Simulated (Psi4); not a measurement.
# Molecular dynamics, with input and output: C2H7Ga (part 1 of 2)

- system: C2H7Ga, SMILES [CH3][GaH][CH3]
- method: HF/6-31G*, RHF (Psi4 1.11)

The geometry comes from this level: PBE0-D4/def2-TZVP.

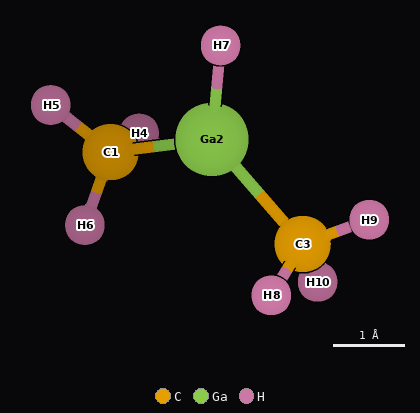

Figure 1. The structure as given in the input (ball-and-stick view, seen at a tilt; atoms are numbered from 1 in the order of the input). Sticks mark near contacts.

### Input (c2h7ga_ase.py)
```python
import numpy as np
from ase.calculators.psi4 import Psi4
from ase.io import read
from ase import units
from ase.md.velocitydistribution import MaxwellBoltzmannDistribution, Stationary
from ase.md.verlet import VelocityVerlet

atoms = read('c2h7ga.xyz')
calc = Psi4(atoms=atoms, method='hf', basis='6-31G*', memory='1600MB', num_threads=1, charge=0, multiplicity=1, label='c2h7ga', reference='rhf')
calc.psi4.set_options({'df_basis_scf': 'def2-universal-jkfit'})
atoms.calc = calc

MaxwellBoltzmannDistribution(atoms, temperature_K=300.0, rng=np.random.default_rng(219))
Stationary(atoms)
dyn = VelocityVerlet(atoms, 0.25 * units.fs)
def show():
    ep, ek = atoms.get_potential_energy(), atoms.get_kinetic_energy()
    print(f'step {dyn.nsteps:3d}  Epot {ep:14.6f}  Ekin {ek:9.6f}  Etot {ep + ek:14.6f} eV  T {atoms.get_temperature():7.1f} K')
dyn.attach(show)
dyn.run(15)
```

### File c2h7ga.xyz
```
10
C2H7Ga
C     -1.063400     1.142800    -0.711800
Ga     0.649000     0.266100    -0.281300
C      0.681500    -1.321500     0.886900
H     -1.533700     0.614200    -1.548200
H     -0.935400     2.183800    -1.011500
H     -1.759700     1.095200     0.128600
H      1.997300     0.836500    -0.872600
H      0.687700    -0.994000     1.932300
H      1.569300    -1.935900     0.730500
H     -0.209600    -1.938300     0.750100
```

Machine: 1 thread of AMD EPYC (Zen 3), 176 GiB of memory available, shared host.

Launch command:
```bash
python c2h7ga_ase.py
```

### Log
```
gradient() will perform analytic gradient computation.

   => Loading Basis Set <=

    Name: 6-31G*
    Role: ORBITAL
    Keyword: BASIS

         ---------------------------------------------------------
                                   SCF
                              RHF Reference
                        1 Threads,   1525 MiB Core
         ---------------------------------------------------------

  ==> Geometry <==

    Molecular point group: c1
    Full point group: C1

    Geometry (in Angstrom), charge = 0, multiplicity = 1:

       Center              X                  Y                   Z               Mass
    ------------   -----------------  -----------------  -----------------  -----------------
         C           -1.502285397410     0.979337143460    -0.527913541878    12.000000000000
         GA           0.261013030855     0.102040537808    -0.114228696070    68.925573500000
         C            0.262865726327    -1.464763098060     1.080518224264    12.000000000000
         H           -1.933066727366     0.396187330533    -1.364683318154     1.007825032230
         H           -1.416879145271     2.040898029332    -0.878593813165     1.007825032230
         H           -2.193550982833     0.929970287651     0.323191869583     1.007825032230
         H            1.578417667756     0.739772077091    -0.756302867552     1.007825032230
         H            0.392225931584    -1.176538676469     2.112255779075     1.007825032230
         H            1.119473547027    -2.114215618837     0.824735430079     1.007825032230
         H           -0.639852439304    -2.014784609153     0.971775714495     1.007825032230

  Running in c1 symmetry.

  Rotational constants: A =      0.51371  B =      0.16964  C =      0.13387 [cm^-1]
  Rotational constants: A =  15400.50282  B =   5085.82110  C =   4013.34498 [MHz]
  Nuclear repulsion =  180.951158386547377

  Charge       = 0
  Multiplicity = 1
  Electrons    = 50
  Nalpha       = 25
  Nbeta        = 25

  ==> Algorithm <==

  SCF Algorithm Type is DF.
  DIIS enabled.
  MOM disabled.
  Fractional occupation disabled.
  Guess Type is SAD.
  Energy threshold   = 1.00e-08
  Density threshold  = 1.00e-08
  Integral threshold = 1.00e-12

  ==> Primary Basis <==

  Basis Set: 6-31G*
    Blend: 6-31G*
    Number of shells: 38
    Number of basis functions: 79
    Number of Cartesian functions: 79
    Spherical Harmonics?: false
    Max angular momentum: 2

   => Loading Basis Set <=

    Name: DEF2-UNIVERSAL-JKFIT
    Role: JKFIT
    Keyword: DF_BASIS_SCF

  ==> Integral Setup <==

  DFHelper Memory: AOs need 0.038 GiB; user supplied 1.118 GiB.
  SCF_SUBTYPE=INCORE selected. In-core MEM_DF algorithm will be used.
  Using in-core AOs.

  ==> MemDFJK: Density-Fitted J/K Matrices <==

    J tasked:                   Yes
    K tasked:                   Yes
    wK tasked:                   No
    Memory [MiB]:              1144
    Algorithm:                 Core
    Schwarz Cutoff:           1E-12
    Mask sparsity (%):       0.4807
    Fitting Condition:        1E-10

   => Auxiliary Basis Set <=

  Basis Set: DEF2-UNIVERSAL-JKFIT
    Blend: DEF2-UNIVERSAL-JKFIT
    Number of shells: 152
    Number of basis functions: 689
    Number of Cartesian functions: 689
    Spherical Harmonics?: false
    Max angular momentum: 5

  Minimum eigenvalue in the overlap matrix is 6.7977902822E-04.
  Reciprocal condition number of the overlap matrix is 9.9877411678E-05.
    Using symmetric orthogonalization.

  ==> Pre-Iterations <==

  SCF Guess: Superposition of Atomic Densities via on-the-fly atomic UHF (no occupation information).

   -------------------------
    Irrep   Nso     Nmo
   -------------------------
     A         79      79
   -------------------------
    Total      79      79
   -------------------------

  ==> Iterations <==

                           Total Energy        Delta E     RMS |[F,P]|

   @DF-RHF iter SAD: -1997.92260258205215   -1.99792e+03   0.00000e+00
   @DF-RHF iter   1: -2001.09910336890812   -3.17650e+00   3.51880e-02 DIIS/ADIIS
   @DF-RHF iter   2: -2001.01660933485573    8.24940e-02   4.10802e-02 DIIS/ADIIS
   @DF-RHF iter   3: -2002.75037518421414   -1.73377e+00   1.75454e-03 DIIS/ADIIS
   @DF-RHF iter   4: -2002.75797095337475   -7.59577e-03   2.94077e-04 DIIS/ADIIS
   @DF-RHF iter   5: -2002.75833101640137   -3.60063e-04   8.51594e-05 DIIS
   @DF-RHF iter   6: -2002.75836915187779   -3.81355e-05   1.94598e-05 DIIS
   @DF-RHF iter   7: -2002.75837198696013   -2.83508e-06   4.65440e-06 DIIS
   @DF-RHF iter   8: -2002.75837220063022   -2.13670e-07   8.16989e-07 DIIS
   @DF-RHF iter   9: -2002.75837220833182   -7.70160e-09   1.94976e-07 DIIS
   @DF-RHF iter  10: -2002.75837220866583   -3.34012e-10   6.70679e-08 DIIS
   @DF-RHF iter  11: -2002.75837220870153   -3.56977e-11   1.33601e-08 DIIS
   @DF-RHF iter  12: -2002.75837220870039    1.13687e-12   3.40538e-09 DIIS
  Energy and wave function converged.

  ==> Post-Iterations <==

    Orbital Energies [Eh]
    ---------------------

    Doubly Occupied:

       1A   -378.816713     2A    -48.191524     3A    -42.524407
       4A    -42.520722     5A    -42.520274     6A    -11.200374
       7A    -11.196740     8A     -6.400055     9A     -4.495772
      10A     -4.488197    11A     -4.487267    12A     -1.184963
      13A     -1.180344    14A     -1.179966    15A     -1.175949
      16A     -1.175097    17A     -0.922820    18A     -0.900044
      19A     -0.555615    20A     -0.551265    21A     -0.538114
      22A     -0.532177    23A     -0.525492    24A     -0.398156
      25A     -0.377462

    Virtual:

      26A      0.061921    27A      0.128407    28A      0.137080
      29A      0.164466    30A      0.236259    31A      0.256683
      32A      0.302288    33A      0.314713    34A      0.318927
      35A      0.347193    36A      0.382740    37A      0.384196
      38A      0.441782    39A      0.466230    40A      0.597549
      41A      0.616075    42A      0.675558    43A      0.686749
      44A      0.732887    45A      0.857991    46A      0.877977
      47A      0.895532    48A      0.915168    49A      0.942974
      50A      1.085039    51A      1.159633    52A      1.176532
      53A      1.188756    54A      1.205572    55A      1.217220
      56A      1.292028    57A      1.318137    58A      1.395051
      59A      1.456670    60A      1.568806    61A      2.004713
      62A      2.043724    63A      2.072728    64A      2.148283
      65A      2.365954    66A      2.456211    67A      2.588836
      68A      2.606885    69A      2.615011    70A      2.651529
      71A      3.328740    72A      3.374119    73A      3.382363
      74A      3.477408    75A      3.540845    76A      3.669848
      77A      4.618145    78A      4.632049    79A     75.598686

    Final Occupation by Irrep:
              A
    DOCC [    25 ]
    NA   [    25 ]
    NB   [    25 ]

  @DF-RHF Final Energy: -2002.75837220870039

   => Energetics <=

    Nuclear Repulsion Energy =            180.9511583865473767
    One-Electron Energy =               -3151.3400460661523539
    Two-Electron Energy =                 967.6305154709046974
    Total Energy =                      -2002.7583722087001661

Computation Completed

Properties will be evaluated at   0.000000,   0.000000,   0.000000 [a0]

Properties computed using the SCF density matrix

 Multipole Moments:

 ------------------------------------------------------------------------------------
     Multipole            Electronic (a.u.)      Nuclear  (a.u.)        Total (a.u.)
 ------------------------------------------------------------------------------------

 L = 1.  Multiply by 2.5417464519 to convert [e a0] to [Debye]
 Dipole X            :          4.5150216           -4.6078066           -0.0927849
 Dipole Y            :          1.6082571           -1.7914797           -0.1832226
 Dipole Z            :         -1.8072328            1.9027979            0.0955651
 Magnitude           :                                                    0.2265221

 ------------------------------------------------------------------------------------

	total time  =          2 seconds =       0.03 minutes

         ------------------------------------------------------------
                                   SCF GRAD
         ------------------------------------------------------------

  ==> Geometry <==

    Molecular point group: c1
    Full point group: C1

    Geometry (in Angstrom), charge = 0, multiplicity = 1:

       Center              X                  Y                   Z               Mass
    ------------   -----------------  -----------------  -----------------  -----------------
         C           -1.502285397410     0.979337143460    -0.527913541878    12.000000000000
         GA           0.261013030855     0.102040537808    -0.114228696070    68.925573500000
         C            0.262865726327    -1.464763098060     1.080518224264    12.000000000000
         H           -1.933066727366     0.396187330533    -1.364683318154     1.007825032230
         H           -1.416879145271     2.040898029332    -0.878593813165     1.007825032230
         H           -2.193550982833     0.929970287651     0.323191869583     1.007825032230
         H            1.578417667756     0.739772077091    -0.756302867552     1.007825032230
         H            0.392225931584    -1.176538676469     2.112255779075     1.007825032230
         H            1.119473547027    -2.114215618837     0.824735430079     1.007825032230
         H           -0.639852439304    -2.014784609153     0.971775714495     1.007825032230

  Nuclear repulsion =  180.951158386547377

  ==> Basis Set <==

  Basis Set: 6-31G*
    Blend: 6-31G*
    Number of shells: 38
    Number of basis functions: 79
    Number of Cartesian functions: 79
    Spherical Harmonics?: false
    Max angular momentum: 2

  ==> DFJKGrad: Density-Fitted SCF Gradients <==

    Gradient:                    1
    J tasked:                  Yes
    K tasked:                  Yes
    wK tasked:                  No
    Integrals threads:           1
    Memory [MiB]:             1144
    Schwarz Cutoff:          1E-12
    Fitting Condition:       1E-10

   => Auxiliary Basis Set <=

  Basis Set: DEF2-UNIVERSAL-JKFIT
    Blend: DEF2-UNIVERSAL-JKFIT
    Number of shells: 152
    Number of basis functions: 689
    Number of Cartesian functions: 689
    Spherical Harmonics?: false
    Max angular momentum: 5

  -Total Gradient:
     Atom            X                  Y                   Z
    ------   -----------------  -----------------  -----------------
       1       -0.000851358164    -0.010267577704     0.011165719518
       2        0.006043391809    -0.015702272833     0.001881069456
       3       -0.030198699521     0.004178742577     0.009270847312
       4        0.000215929413    -0.007474765163    -0.009400837215
       5        0.001376356712     0.022237338272    -0.008458280999
       6       -0.003986523821    -0.000486240416     0.008173990829
       7        0.000797094465     0.003753667997    -0.001356327014
       8        0.001936686452    -0.001901797317    -0.005731139973
       9        0.010958723831    -0.004127681866    -0.004181086899
      10        0.013708398854     0.009790586444    -0.001363955012

	total time  =          1 seconds =       0.02 minutes
```

### Standard output
```
step   0  Epot  -54497.904624  Ekin  0.443273  Etot  -54497.461351 eV  T   342.9 K
step   1  Epot  -54497.901262  Ekin  0.439936  Etot  -54497.461326 eV  T   340.3 K
step   2  Epot  -54497.894511  Ekin  0.433224  Etot  -54497.461287 eV  T   335.2 K
step   3  Epot  -54497.884988  Ekin  0.423752  Etot  -54497.461236 eV  T   327.8 K
step   4  Epot  -54497.873493  Ekin  0.412316  Etot  -54497.461178 eV  T   319.0 K
step   5  Epot  -54497.860947  Ekin  0.399831  Etot  -54497.461117 eV  T   309.3 K
step   6  Epot  -54497.848318  Ekin  0.387261  Etot  -54497.461057 eV  T   299.6 K
step   7  Epot  -54497.836548  Ekin  0.375544  Etot  -54497.461004 eV  T   290.5 K
step   8  Epot  -54497.826484  Ekin  0.365523  Etot  -54497.460961 eV  T   282.8 K
step   9  Epot  -54497.818814  Ekin  0.357883  Etot  -54497.460931 eV  T   276.9 K
step  10  Epot  -54497.814011  Ekin  0.353094  Etot  -54497.460917 eV  T   273.2 K
step  11  Epot  -54497.812292  Ekin  0.351372  Etot  -54497.460920 eV  T   271.8 K
step  12  Epot  -54497.813602  Ekin  0.352661  Etot  -54497.460941 eV  T   272.8 K
step  13  Epot  -54497.817609  Ekin  0.356632  Etot  -54497.460977 eV  T   275.9 K
step  14  Epot  -54497.823731  Ekin  0.362704  Etot  -54497.461027 eV  T   280.6 K
step  15  Epot  -54497.831180  Ekin  0.370094  Etot  -54497.461085 eV  T   286.3 K
```

### Trajectory as extended XYZ (Å, eV, eV/Å), 16 frames, from step=0 to step=15
```
10
Properties=species:S:1:pos:R:3:forces:R:3 step=0 energy=-54497.90507
C    -1.0634    1.1428   -0.7118   -0.3899   0.1712  -0.1361
Ga    0.6490    0.2661   -0.2813    0.1302   0.0553  -0.0573
C     0.6815   -1.3215    0.8869    0.0183  -0.3313   0.3014
H    -1.5337    0.6142   -1.5482    0.0508   0.1404   0.1586
H    -0.9354    2.1838   -1.0115   -0.0783  -0.1951   0.0714
H    -1.7597    1.0952    0.1286    0.1104   0.0569  -0.1954
H     1.9973    0.8365   -0.8726    0.1453   0.0615  -0.0639
H     0.6877   -0.9940    1.9323    0.0056  -0.1149  -0.1838
H     1.5693   -1.9359    0.7305   -0.2036   0.0788   0.0534
H    -0.2096   -1.9383    0.7501    0.2113   0.0773   0.0517
```

Cost: the Psi4 run behind this (10 atoms in its input) took 48 s of wall time on one thread of AMD EPYC 7R43 (Zen 3). The machine was shared with other jobs, which can slow a run.
